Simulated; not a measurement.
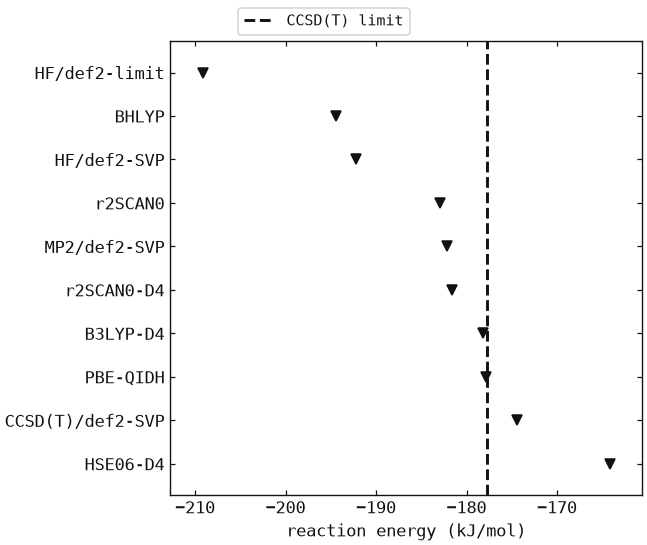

Electronic reaction energy of BSiNH₄ClF (N[SiH](Cl)BF) + HF (F) → SiNH₃ClF (N[SiH](F)Cl) + BH₂F (BF) (SMILES in brackets) at several levels (functionals in def2-TZVPP unless a basis is named), isolated molecules at PBE0-D4 triple-zeta geometries, minima by their frequencies, no zero-point or thermal terms. The line is frozen-core CCSD(T) at the basis limit (MP2 extrapolated from triple and quadruple zeta, plus CCSD(T) less MP2 in a smaller set). PBE-QIDH holds a correlation term that converges slowly with the basis, so part of the distance to the limit is basis error. No dispersion term is added to BHLYP, r2SCAN0 and PBE-QIDH. The distance of HF/def2-SVP, MP2/def2-SVP and CCSD(T)/def2-SVP to the limit includes basis error.

Question: What do zero-point energy and temperature add?

Answer: Zero-point change 0.9 kJ/mol; at 298.15 K and 1 bar the CCSD(T) limit plus thermal terms gives an enthalpy of reaction of −179.8 and a free energy of −181.7 kJ/mol (harmonic PBE0-D4 modes, ideal gas).

Question: What range do the values span, the line included?

Answer: From −209.2 kJ/mol (HF/def2-limit) to −164.2 kJ/mol (HSE06-D4).

Known limits of this run: one conformer of each flexible molecule.
